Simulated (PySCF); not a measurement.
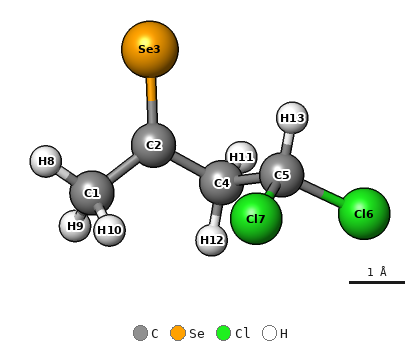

**Figure 1.** The structure as given in the input (ball-and-stick view, seen at a tilt; atoms are numbered from 1 in the order of the input).

Excited-state calculation, with input and output: C4H6Cl2Se

The run: excited-state calculation of C4H6Cl2Se, SMILES CC(=[Se])CC(Cl)Cl. Method and program: TDDFT PBE0/def2-SVPD, vertical, gas phase, core orbitals frozen in the response (PySCF 2.14.0).

The geometry comes from this level: GFN2-xTB.

Input:
```
{"job": {"kind": "uv", "xc": "PBE0", "basis": "def2-SVPD", "nstates": 6, "ntriplets": 2}, "charge": 0, "multiplicity": 1}
C     -1.780654    -0.538681    -0.128239
C     -0.778767     0.542473     0.018507
Se    -1.095098     2.028480     0.918100
C      0.563031     0.301252    -0.612407
C      1.619271     0.081155     0.463251
Cl     3.230137    -0.093563    -0.268752
Cl     1.247772    -1.378038     1.410481
H     -2.707486    -0.291779     0.382609
H     -1.988969    -0.718565    -1.184212
H     -1.376230    -1.465694     0.282497
H      0.868526     1.179316    -1.187884
H      0.534403    -0.565485    -1.274708
H      1.659676     0.919614     1.163030
```

The first line tells a small driver script what to run in PySCF; the rest is the geometry in Å.

Run as:
```bash
OMP_NUM_THREADS=1 python <driver script> task.json out
```

The program's output:
```
coarse grid: 55520 points
cycle   1  E = -3476.4646940196  dE = -1.262e-01  |g| = 4.565e-01  |ddm| = 5.544e+00
cycle   2  E = -3476.3463702286  dE =  1.183e-01  |g| = 8.180e-01  |ddm| = 2.111e+00
cycle   3  E = -3476.5177135467  dE = -1.713e-01  |g| = 1.676e-01  |ddm| = 1.422e+00
cycle   4  E = -3476.5237365580  dE = -6.023e-03  |g| = 6.187e-02  |ddm| = 2.836e-01
cycle   5  E = -3476.5247636797  dE = -1.027e-03  |g| = 1.974e-02  |ddm| = 1.165e-01
cycle   6  E = -3476.5248676779  dE = -1.040e-04  |g| = 3.775e-03  |ddm| = 3.956e-02
cycle   7  E = -3476.5248708239  dE = -3.146e-06  |g| = 6.347e-04  |ddm| = 6.347e-03
final grid: 113632 points
cycle   8  E = -3476.5249228872  dE =  8.708e-08  |g| = 1.103e-03  |ddm| = 9.671e-03
cycle   9  E = -3476.5249214318  dE =  1.455e-06  |g| = 2.513e-03  |ddm| = 5.293e-03
cycle  10  E = -3476.5249232396  dE = -1.808e-06  |g| = 2.030e-04  |ddm| = 3.517e-03
cycle  11  E = -3476.5249232505  dE = -1.086e-08  |g| = 2.304e-05  |ddm| = 4.069e-04
cycle  12  E = -3476.5249232506  dE = -1.264e-10  |g| = 5.373e-06  |ddm| = 4.694e-05
```

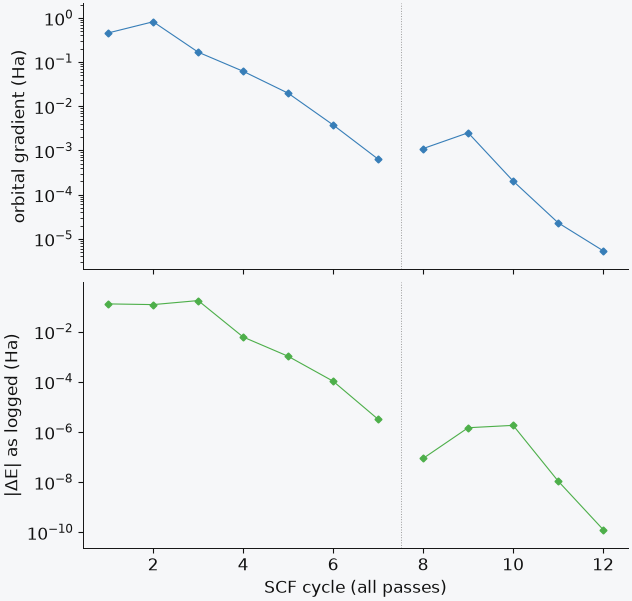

**Figure 2.** Convergence of the self-consistent field: orbital gradient and size of the energy change against the SCF cycle. The dotted line marks the change from a coarse to the final integration grid. The first 7 cycles use a coarse grid, the final grid takes over at cycle 8, and the field converges after 12 cycles in all.

```
converged SCF energy = -3476.5249232506

Static polarisability (au): isotropic 106.309, principal 86.843 106.456 125.627

Singlet excitations
state   eV       nm        f      main configurations
  1   2.1249    583.5   0.00008   H->L 1.00
  2   4.8775    254.2   0.19862   H-1->L 0.87
  3   5.2079    238.1   0.00140   H-2->L 0.98
  4   5.3388    232.2   0.01806   H-3->L 0.91
  5   5.4167    228.9   0.02969   H->L+1 0.94
  6   5.6328    220.1   0.00304   H-6->L 0.54, H-4->L 0.24, H-5->L 0.20

Triplet excitations (Tamm-Dancoff, eV): 1.6831 2.5259
```

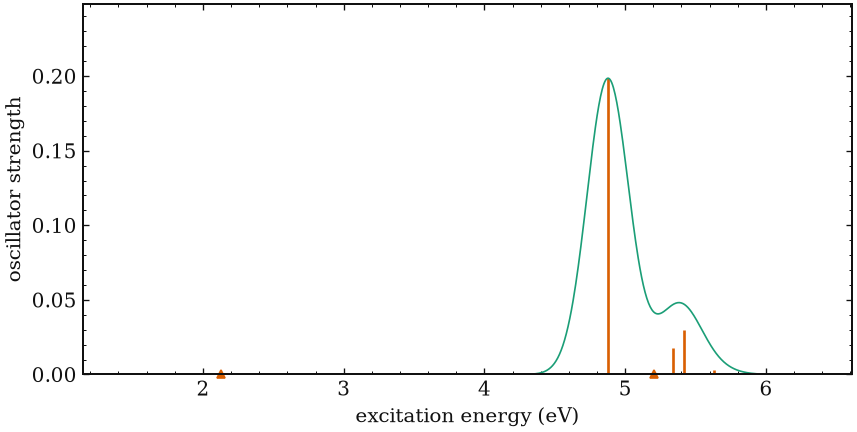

**Figure 3.** Computed excitations as sticks (degenerate states added up, dark ones marked on the axis), with a Gaussian envelope of 0.35 eV full width at half maximum, scaled to the tallest. Of the 6 states the lowest lies at 2.12 eV (f = 0.000); the strongest line is at 4.88 eV, or 254 nm (f = 0.199).

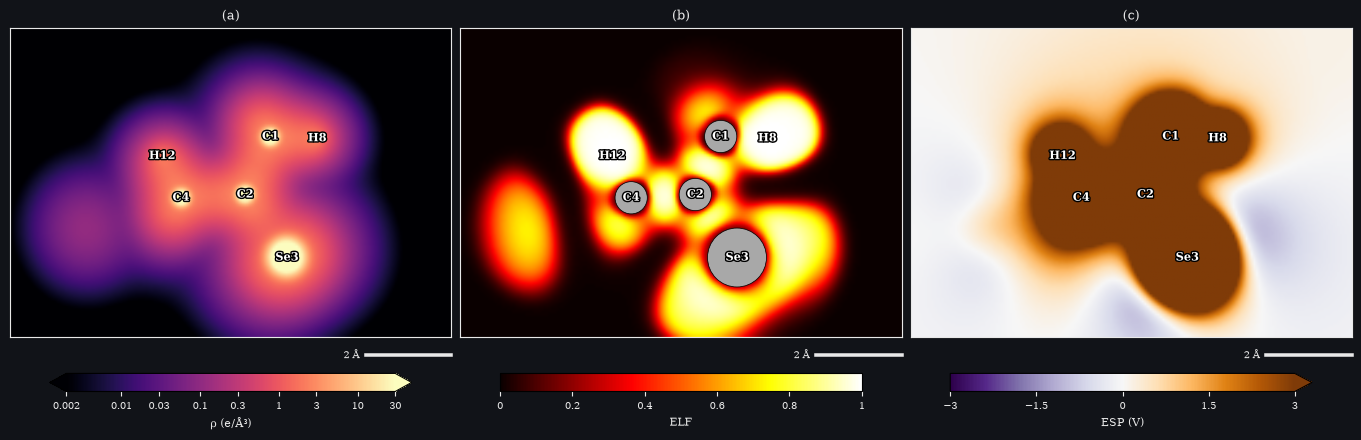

**Figure 4.** (a) electron density; (b) electron localisation function; (c) electrostatic potential on the plane of atoms C2, C1 and H8. Grey discs, where drawn, cover atomic cores. C–H (1.09 Å): ρ at the midpoint is about 2 e/Å³; the ELF climbs to about 1 towards the hydrogen, as it does in any bond to H (a covalent bond by its length). C–C (1.50 Å): ρ at the midpoint is about 1.7 e/Å³; the ELF peaks at about 0.95 between the atoms, which marks a shared electron pair.

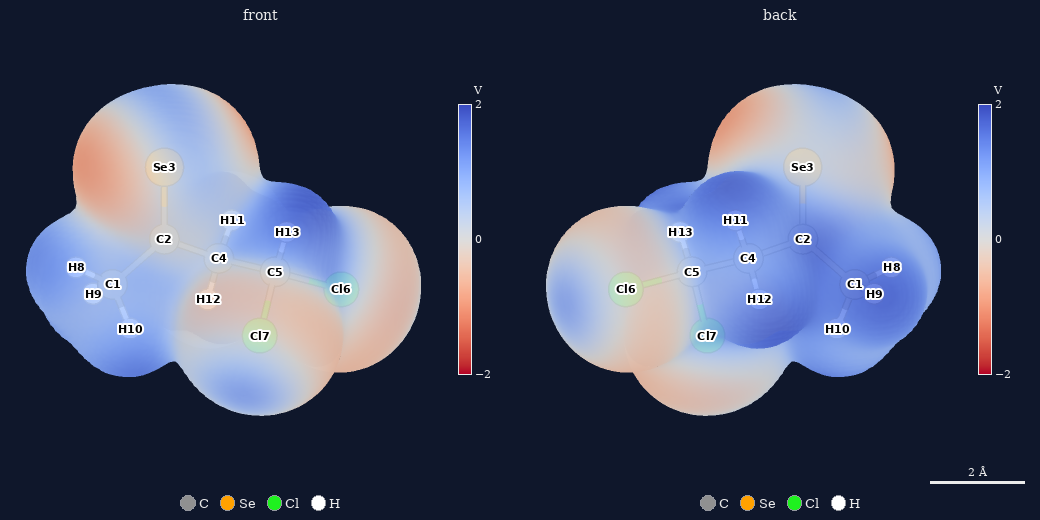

**Figure 5.** The electrostatic potential painted on the density surface at 0.004 e/bohr³, seen face on and from behind; the colour scale runs from red (negative) to blue (positive). Its dipole moment is 2.03 D.

Results in brief:

| quantity | value |
| --- | --- |
| outcome | converged |
| total energy | −3476.524923 hartree |
| HOMO | −6.48 eV |
| LUMO | −2.74 eV |
| dipole moment | 2.03 D |
| mean polarisability | 106.31 a.u. |
| lowest singlet excitation | 2.12 eV |
| hardware | 1 CPU thread, shared host |
| wall time | 48 s |
| peak memory | 0.89 GiB |

Spin–orbit coupling is left out, which matters for the heavy atoms.

Hardware: one thread of Arm Neoverse V2. The machine was shared with other jobs.
